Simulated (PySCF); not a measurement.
**Geometry relaxation, with input and output: RuO4**

- system: RuO4
- method: PBE0/def2-TZVP, RKS, dispersion D4, core potentials def2-svp (PySCF 2.14.0)

The atoms were displaced at random from an optimised geometry.

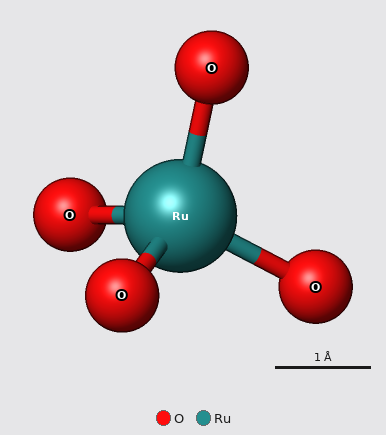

The structure as given in the input (ball-and-stick view, seen at a tilt). Sticks mark near contacts.

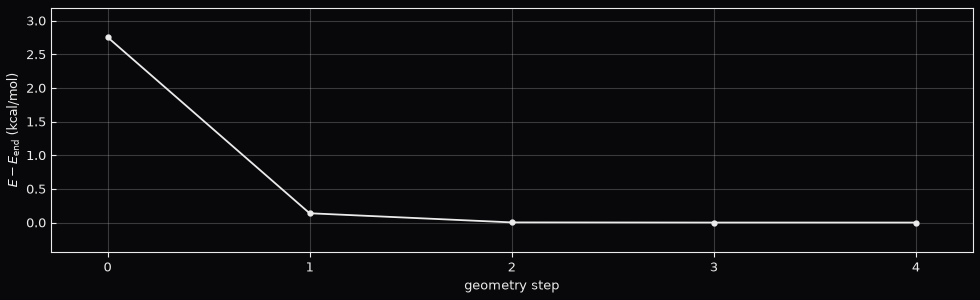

Progress of the relaxation, step by step (steps are counted from 0).

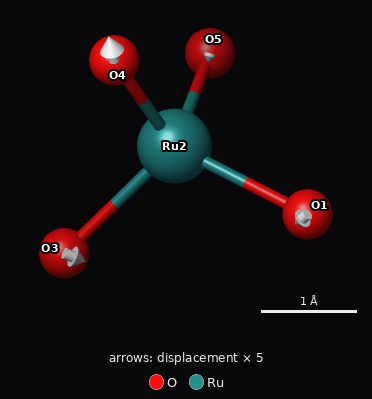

The starting structure with the displacements as white arrows, magnified 5 times (ball-and-stick view, seen at a tilt). The two geometries are laid on each other by the best rigid fit. The energy falls by 2.76 kcal/mol in 4 geometry steps. The largest force component goes from 2.7 to 0.0042 eV/Å. The atom that moves furthest after the best rigid fit is O4 (0.066 Å). By element the largest moves are O 0.066 Å, Ru 0.008 Å. Among the contacts that change: Ru2–O4 1.608 → 1.663 Å, O1–Ru2 1.682 → 1.663 Å, Ru2–O3 1.673 → 1.663 Å. Among the angles that change: O1–Ru2–O3 112.3° → 109.5°, O3–Ru2–O4 107.0° → 109.5°. (Atoms are counted from 1 in the order of the input.)

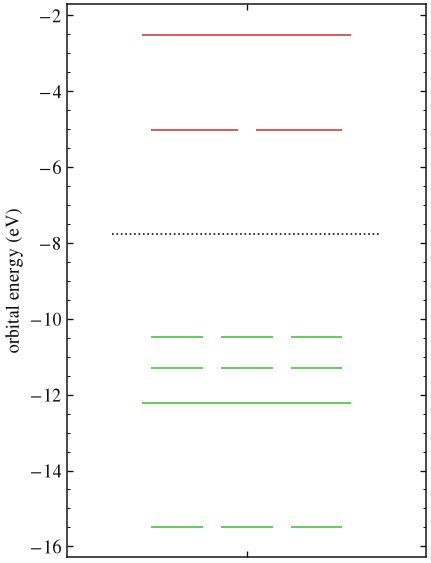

Orbital energies near the frontier; the dotted line parts filled from empty levels, and levels within 0.02 eV of each other stand side by side. Highest filled −10.48 eV, lowest empty −5.03 eV, 5.45 eV apart.

These pictures come from the run below.

Input (input.py):
```python
from pyscf import gto, dft
from pyscf.geomopt.geometric_solver import kernel as optimise

molecule = gto.M(
    atom='geometry.xyz',
    ecp={'Ru': 'def2-svp'},
    basis='def2-tzvp',
    max_memory=1860,
    verbose=3,
    spin=0,
)

ks = dft.RKS(molecule, xc='pbe0')
ks = ks.density_fit(auxbasis='def2-universal-jkfit')
ks.grids.level = 4
ks.max_cycle = 100
ks.disp = 'd4'
ks.conv_tol = 1e-09
converged, mol_eq = optimise(ks, maxsteps=100)
print('converged:', converged)
print(mol_eq.tostring())

ks.reset(mol_eq)
molecule = mol_eq
ks.kernel()
e_tot = ks.e_tot
print('E(%s) = %.9f' % ('PBE0', e_tot))
```

File geometry.xyz:
```
5

O     -0.886162    -0.301241     1.418432
Ru     0.002186    -0.017225     0.019090
O      1.405368    -0.926376    -0.036116
O     -0.890782    -0.454722    -1.244371
O      0.358743     1.614556    -0.096000
```

Launched with:
```bash
OMP_NUM_THREADS=1 python input.py
```

Log:
```
#|     Arguments passed to driver run_optimizer():      |#
customengine              <pyscf.geomopt.geometric_solver.PySCFEngine object>
maxiter                   100
----------------------------------------------------------
Custom engine selected.
Bonds will be generated from interatomic distances less than 1.20 times sum of covalent radii
15 internal coordinates being used (instead of 15 Cartesians)
Internal coordinate system (atoms numbered from 1):
Distance 1-2
Distance 2-3
Distance 2-4
Distance 2-5
Angle 1-2-3
Angle 1-2-4
Angle 1-2-5
Angle 3-2-4
Angle 3-2-5
Angle 4-2-5
Translation-X 1-5
Translation-Y 1-5
Translation-Z 1-5
Rotation-A 1-5
Rotation-B 1-5
Rotation-C 1-5
<class 'geometric.internal.Distance'> : 4
<class 'geometric.internal.Angle'> : 6
<class 'geometric.internal.TranslationX'> : 1
<class 'geometric.internal.TranslationY'> : 1
<class 'geometric.internal.TranslationZ'> : 1
<class 'geometric.internal.RotationA'> : 1
<class 'geometric.internal.RotationB'> : 1
<class 'geometric.internal.RotationC'> : 1
> ===== Optimization Info: ====
> Job type: Energy minimization
> Maximum number of optimization cycles: 100
> Initial / maximum trust radius (Angstrom): 0.100 / 0.300
> Convergence Criteria:
> Will converge when all 5 criteria are reached:
>  |Delta-E| < 1.00e-06
>  RMS-Grad  < 3.00e-04
>  Max-Grad  < 4.50e-04
>  RMS-Disp  < 1.20e-03
>  Max-Disp  < 1.80e-03
> === End Optimization Info ===

Geometry optimization cycle 1
Cartesian coordinates (Angstrom)
 Atom        New coordinates             dX        dY        dZ
   O  -0.886162  -0.301241   1.418432    0.000000  0.000000  0.000000
  Ru   0.002186  -0.017225   0.019090    0.000000  0.000000  0.000000
   O   1.405368  -0.926376  -0.036116    0.000000  0.000000  0.000000
   O  -0.890782  -0.454722  -1.244371    0.000000  0.000000  0.000000
   O   0.358743   1.614556  -0.096000    0.000000  0.000000  0.000000

WARN: Mole.unit (angstrom) is changed to Bohr

converged SCF energy = -395.526594430465
--------------- DFRKS_Scanner gradients ---------------
         x                y                z
0 O    -0.0129736618    -0.0013893106     0.0111437311
1 Ru    -0.0300881228    -0.0173969218    -0.0525150934
2 O     0.0054447006    -0.0059710189    -0.0071827409
3 O     0.0373225380     0.0150117448     0.0504220933
4 O     0.0003075417     0.0097632267    -0.0018415856
----------------------------------------------
cycle 1: E = -395.52659443  dE = -395.527  norm(grad) = 0.0929334
Step    0 : Gradient = 4.156e-02/6.450e-02 (rms/max) Energy = -395.5265944305
Hessian Eigenvalues: 5.00000e-02 5.00000e-02 5.00000e-02 ... 3.91779e-01 3.93630e-01 4.97322e-01

Geometry optimization cycle 2
Cartesian coordinates (Angstrom)
 Atom        New coordinates             dX        dY        dZ
   O  -0.836381  -0.302789   1.416109    0.049781 -0.001548 -0.002323
  Ru  -0.003154  -0.018722   0.009943   -0.005340 -0.001497 -0.009147
   O   1.403646  -0.903748   0.018808   -0.001722  0.022628  0.054924
   O  -0.945952  -0.458002  -1.304762   -0.055170 -0.003280 -0.060391
   O   0.370506   1.597315  -0.080460    0.011763 -0.017241  0.015540
converged SCF energy = -395.53076482777
--------------- DFRKS_Scanner gradients ---------------
         x                y                z
0 O     0.0026424842     0.0013188316    -0.0026868166
1 Ru     0.0050494482     0.0025555194     0.0104940852
2 O    -0.0002178541     0.0010916565     0.0009968785
3 O    -0.0075560404    -0.0033009742    -0.0100816396
4 O     0.0000837765    -0.0016343706     0.0012752092
----------------------------------------------
cycle 2: E = -395.530764828  dE = -0.0041704  norm(grad) = 0.0182828
Step    1 : Displace = 5.198e-02/8.155e-02 (rms/max) Trust = 1.000e-01 (=) Grad = 8.176e-03/1.302e-02 (rms/max) E (change) = -395.5307648278 (-4.170e-03) Quality = 0.750
Hessian Eigenvalues: 4.99998e-02 5.00000e-02 5.00000e-02 ... 3.92684e-01 3.93854e-01 5.79678e-01

Geometry optimization cycle 3
Cartesian coordinates (Angstrom)
 Atom        New coordinates             dX        dY        dZ
   O  -0.843801  -0.307548   1.417295   -0.007421 -0.004759  0.001186
  Ru  -0.001924  -0.017274   0.012383    0.001230  0.001448  0.002440
   O   1.401873  -0.908640   0.012616   -0.001773 -0.004892 -0.006191
   O  -0.936363  -0.454558  -1.294441    0.009589  0.003444  0.010320
   O   0.368799   1.600720  -0.088118   -0.001706  0.003404 -0.007658
converged SCF energy = -395.530981413187
--------------- DFRKS_Scanner gradients ---------------
         x                y                z
0 O    -0.0002214649    -0.0000942038     0.0002737825
1 Ru     0.0014375871     0.0005995845     0.0013405710
2 O    -0.0000973161     0.0000684916    -0.0000441652
3 O    -0.0011056096    -0.0005261255    -0.0015286514
4 O    -0.0000106162    -0.0000106021    -0.0000398386
----------------------------------------------
cycle 3: E = -395.530981413  dE = -0.000216585  norm(grad) = 0.00286532
Step    2 : Displace = 9.346e-03/1.456e-02 (rms/max) Trust = 1.414e-01 (+) Grad = 1.281e-03/2.055e-03 (rms/max) E (change) = -395.5309814132 (-2.166e-04) Quality = 1.102
Hessian Eigenvalues: 4.99894e-02 5.00000e-02 5.00000e-02 ... 3.93103e-01 3.98962e-01 4.96949e-01

Geometry optimization cycle 4
Cartesian coordinates (Angstrom)
 Atom        New coordinates             dX        dY        dZ
   O  -0.843663  -0.307501   1.416578    0.000138  0.000047 -0.000718
  Ru  -0.002432  -0.017985   0.011825   -0.000508 -0.000711 -0.000558
   O   1.401427  -0.909558   0.012736   -0.000445 -0.000918  0.000120
   O  -0.935659  -0.454356  -1.293377    0.000704  0.000202  0.001065
   O   0.368762   1.599944  -0.088127   -0.000038 -0.000775 -0.000009
converged SCF energy = -395.530985028975
--------------- DFRKS_Scanner gradients ---------------
         x                y                z
0 O     0.0002045174     0.0000799026    -0.0002856502
1 Ru    -0.0003038989    -0.0000892249    -0.0000368809
2 O    -0.0000483654     0.0000707865     0.0000219679
3 O     0.0001827387     0.0000954386     0.0002645445
4 O    -0.0000322542    -0.0001203629     0.0000374500
----------------------------------------------
cycle 4: E = -395.530985029  dE = -3.61579e-06  norm(grad) = 0.000607233
Step    3 : Displace = 8.397e-04/1.432e-03 (rms/max) Trust = 2.000e-01 (+) Grad = 2.716e-04/3.603e-04 (rms/max) E (change) = -395.5309850290 (-3.616e-06) Quality = 0.820
Hessian Eigenvalues: 4.93993e-02 5.00000e-02 5.00000e-02 ... 3.92183e-01 4.23283e-01 5.70209e-01

Geometry optimization cycle 5
Cartesian coordinates (Angstrom)
 Atom        New coordinates             dX        dY        dZ
   O  -0.844061  -0.307752   1.416827   -0.000398 -0.000251  0.000249
  Ru  -0.002366  -0.018253   0.011892    0.000067 -0.000268  0.000068
   O   1.401328  -0.910247   0.012731   -0.000099 -0.000689 -0.000005
   O  -0.935710  -0.454601  -1.293575   -0.000051 -0.000245 -0.000199
   O   0.369120   1.599743  -0.088306    0.000358 -0.000201 -0.000179
converged SCF energy = -395.530985210101
--------------- DFRKS_Scanner gradients ---------------
         x                y                z
0 O    -0.0000284941    -0.0000105813     0.0000649090
1 Ru    -0.0000348600    -0.0000152199    -0.0000814924
2 O     0.0000487472    -0.0000085280    -0.0000007935
3 O     0.0000137881     0.0000089962     0.0000179487
4 O     0.0000037330     0.0000619212     0.0000009961
----------------------------------------------
cycle 5: E = -395.53098521  dE = -1.81126e-07  norm(grad) = 0.000141834
Step    4 : Displace = 2.441e-04/4.043e-04 (rms/max) Trust = 2.828e-01 (+) Grad = 6.343e-05/8.993e-05 (rms/max) E (change) = -395.5309852101 (-1.811e-07) Quality = 0.650
Hessian Eigenvalues: 4.93993e-02 5.00000e-02 5.00000e-02 ... 3.92183e-01 4.23283e-01 5.70209e-01
Converged! =D

converged: True
O          -0.84406146       -0.30775209        1.41682731
Ru         -0.00236574       -0.01825279        0.01189249
O           1.40132802       -0.91024662        0.01273099
O          -0.93571050       -0.45460068       -1.29357543
O           0.36911997        1.59974296       -0.08830555
converged SCF energy = -395.530985210099
E(PBE0) = -395.530985210
```

Trajectory as extended XYZ (Å, eV, eV/Å), 5 frames, from step=0 to step=4:
```
5
Properties=species:S:1:pos:R:3:forces:R:3 step=0 energy=-10762.82693
O    -0.8862   -0.3012    1.4184    0.6671   0.0714  -0.5730
Ru    0.0022   -0.0172    0.0191    1.5472   0.8946   2.7004
O     1.4054   -0.9264   -0.0361   -0.2800   0.3070   0.3694
O    -0.8908   -0.4547   -1.2444   -1.9192  -0.7719  -2.5928
O     0.3587    1.6146   -0.0960   -0.0158  -0.5020   0.0947
5
Properties=species:S:1:pos:R:3:forces:R:3 step=1 energy=-10762.94041
O    -0.8364   -0.3028    1.4161   -0.1359  -0.0678   0.1382
Ru   -0.0032   -0.0187    0.0099   -0.2597  -0.1314  -0.5396
O     1.4036   -0.9037    0.0188    0.0112  -0.0561  -0.0513
O    -0.9460   -0.4580   -1.3048    0.3885   0.1697   0.5184
O     0.3705    1.5973   -0.0805   -0.0043   0.0840  -0.0656
5
Properties=species:S:1:pos:R:3:forces:R:3 step=2 energy=-10762.94631
O    -0.8438   -0.3075    1.4173    0.0114   0.0048  -0.0141
Ru   -0.0019   -0.0173    0.0124   -0.0739  -0.0308  -0.0689
O     1.4019   -0.9086    0.0126    0.0050  -0.0035   0.0023
O    -0.9364   -0.4546   -1.2944    0.0569   0.0271   0.0786
O     0.3688    1.6007   -0.0881    0.0005   0.0005   0.0020
5
Properties=species:S:1:pos:R:3:forces:R:3 step=3 energy=-10762.94641
O    -0.8437   -0.3075    1.4166   -0.0105  -0.0041   0.0147
Ru   -0.0024   -0.0180    0.0118    0.0156   0.0046   0.0019
O     1.4014   -0.9096    0.0127    0.0025  -0.0036  -0.0011
O    -0.9357   -0.4544   -1.2934   -0.0094  -0.0049  -0.0136
O     0.3688    1.5999   -0.0881    0.0017   0.0062  -0.0019
5
Properties=species:S:1:pos:R:3:forces:R:3 step=4 energy=-10762.94641
O    -0.8441   -0.3078    1.4168    0.0015   0.0005  -0.0033
Ru   -0.0024   -0.0183    0.0119    0.0018   0.0008   0.0042
O     1.4013   -0.9102    0.0127   -0.0025   0.0004   0.0000
O    -0.9357   -0.4546   -1.2936   -0.0007  -0.0005  -0.0009
O     0.3691    1.5997   -0.0883   -0.0002  -0.0032  -0.0001
```

Results in brief:

- outcome: converged
- total energy: −395.530985 hartree
- dispersion energy: −0.004046 hartree
- basis functions: 164
- HOMO: −10.48 eV
- LUMO: −5.03 eV
- dipole moment: 0.00 D
- hardware: 1 thread of Intel Xeon @ 2.70GHz, 189 GiB of memory available, shared host
- wall time: 3.1 min
- peak memory: 1.5 GiB
